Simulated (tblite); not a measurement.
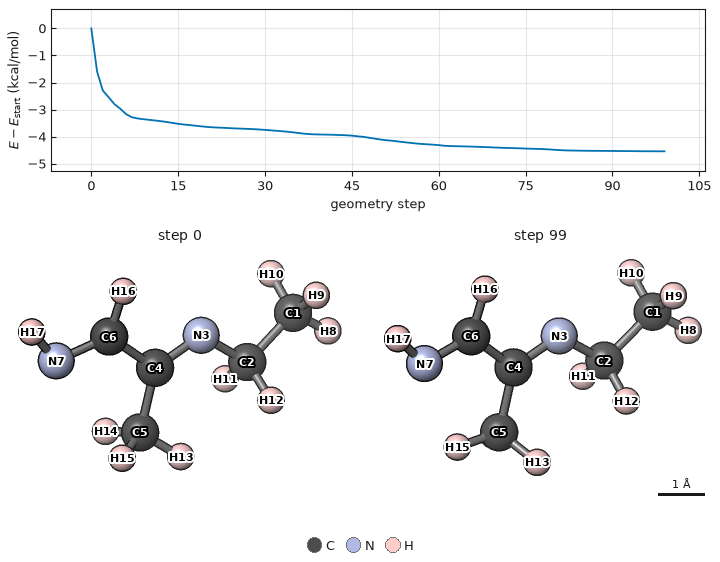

First and last geometry of a relaxation of C5H10N2, with the history of the run. The picture is a ball-and-stick view, seen at a tilt.

These are results of GFN2-xTB geometry optimisation, gas phase in tblite 0.8.0, not measurements. 

Read the history and describe the run.

Answer. It converged. The energy falls by 4.54 kcal/mol in 99 geometry steps. H15 moves most after the best rigid fit: 0.69 Å. By element the largest moves are H 0.69 Å, N 0.26 Å, C 0.09 Å. Some distances before and after: C6–N7 1.295 → 1.260 Å, C2–N3 1.466 → 1.432 Å, C4–C6 1.500 → 1.468 Å, C1–C2 1.507 → 1.523 Å. Among the angles between lasting bonds that change: C6–N7–H17 109.5° → 115.5°, N7–C6–H16 122.4° → 125.8°, C2–N3–C4 119.2° → 121.6°. Among other motions, groups turn about C4–C5 by about 40°.

The GFN2-xTB geometry optimisation behind this (17 atoms in its input) needed 0.62 s of wall time on one thread of Intel Xeon at 2.7 GHz, with a peak memory of 0.18 GiB. The host was shared with other jobs, which can slow a run.
